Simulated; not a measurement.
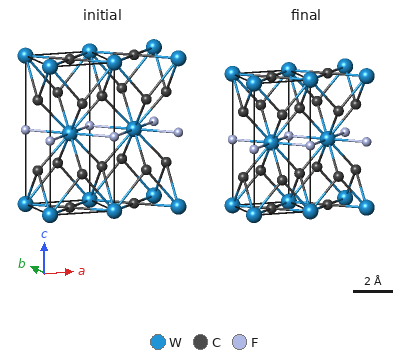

The structure of solid W2C5F (a generated structure, set up in P4/mmm) (coarse preliminary run) before (left) and after (right) a relaxation, at one scale.

Style: ball-and-stick. Shown: the cell of the calculation, repeated 2 × 1 × 1 with one cell outlined, slightly off an axis.

Level of theory: DFT PBE, scalar-relativistic, plane waves, PAW. Settings: plane-wave cutoff 420 eV; k-point mesh 6 × 6 × 2; occupations gaussian; smearing width 0.1 eV; no spin polarisation; cell and atoms relaxed; force threshold 0.04 eV/Å; at most 70 steps.

Question: Summarise the run.

Answer: The largest moves relative to the cell, 0.078 Å, are those of C atoms. W and F stay in place. Cell: a = b 3.598 → 3.155 Å (−12.3 %), c 7.889 → 6.995 Å (−11.3 %). Volume −31.8 %. Near-neighbour distances that change, for instance: W–W 3.598 → 3.155 Å, C–W 2.742 → 2.361 Å, C–W 2.544 → 2.231 Å, F–W 2.544 → 2.231 Å. Among the angles between lasting bonds that change: W–C–W 87.6° → 84.4°. The space group stays P4/mmm (No. 123). After 5 accepted moves (7 points after the start) the energy has fallen by 6.498 eV per cell of the calculation. Largest force component: 0.094 eV/Å at the start, 0.005 eV/Å at the end. Pressure: −44.98 GPa at the start and 0.03 GPa at the end. At 2 points the geometry stayed and the basis and grid were re-selected for the new cell (energy shift of 19.1 meV per cell of the calculation at most each time).

Limits of the set-up: the k-point mesh may be coarse for a cell with partly filled bands.

Time and hardware: the PBE cell relaxation behind this (8 atoms in its input) took 40 s (wall time) on one thread of Arm Neoverse V1, with a peak memory of 0.38 GiB. Launch command: `dft run input.yaml --threads 1 --pin off --max-ram 2560MiB --backend cpu --events-out ev --progress --plain --runs-dir out`. The host was shared, and the program was a development build.
